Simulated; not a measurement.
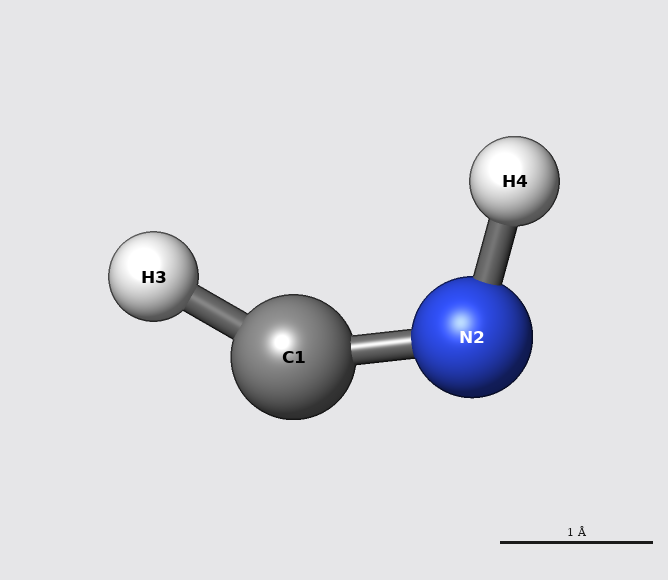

Figure made from data computed with an electronic-structure code.

Orthographic view with a scale bar. The species is neutral and a spin doublet. Geometry: atoms displaced at random (about 0.09 Å) from a stationary point of PBE0-D4.

Reconstruct the coordinates (Å) as seen: x to the right, y up, z towards the viewer, origin at the mean of the atomic positions.

```xyz
4
CH2N
C   -0.43  -0.46  -0.14
N    0.75  -0.33   0.05
H   -1.36   0.08  -0.14
H    1.03   0.71   0.23
```

Run time: the PBE-D4/def2-TZVPP run behind this (4 atoms in its input) took 0.7 s of wall time on 2 threads (processor not recorded). The program was a development build.
